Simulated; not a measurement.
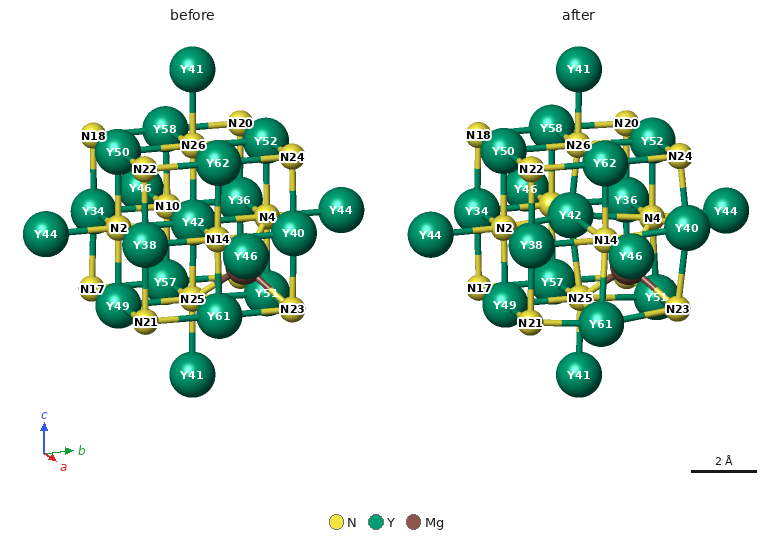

The structure of a defect cell of composition N₃₂Y₃₂Mg (cell charge +2) before (left) and after (right) a relaxation, at one scale.

Style: ball-and-stick. Shown: the atoms within 5.0 Å of the atom that moves most (axes of the cell of the calculation (origin shifted)), slightly off an axis.

Level of theory: DFT, PBEsol, PAW, plane waves. Settings: plane-wave cutoff 420 eV; k-point mesh 1 × 1 × 1; mesh shifted by (0.25, 0.25, 0.25); no spin polarisation; atoms relaxed in a fixed cell; force threshold 0.03 eV/Å; at most 80 steps.

**Describe what moved and what it gained.**

After 5 geometry steps the energy has fallen by 6.011 eV per cell of the calculation. Largest force component: 5.6 eV/Å at the start, 0.019 eV/Å at the end. A Y atom moves most: 0.37 Å along [−1 −1 1]. Largest moves by element: Y 0.37 Å, N 0.09 Å, Mg 0.04 Å. The lattice vectors keep their values. Near-neighbour distances that change, for instance: Y–Y 3.414 → 4.000 Å, Y–Y 3.431 → 4.003 Å, Y–Y 3.450 → 4.000 Å, Y–Y 3.479 → 4.003 Å. Bond angles that change, for instance: N–Y–N 92.4° → 79.6°, N–Y–N 178.6° → 166.4°, N–Y–N 178.2° → 166.5°.

Limits of the set-up: the cell is charged, on a uniform background, and energies carry no finite-size correction.

The PBEsol relaxation behind this (65 atoms in its input) took 12 s on one NVIDIA GB300 GPU, with 8 threads of Arm Neoverse V2. Launch command: `dft run in.yaml --threads 8 --pin off --max-ram 118750MiB --runs-dir r --events-out ev --progress --plain --backend cuda --devices 0,`. The host was shared with other jobs. The program was a development build.
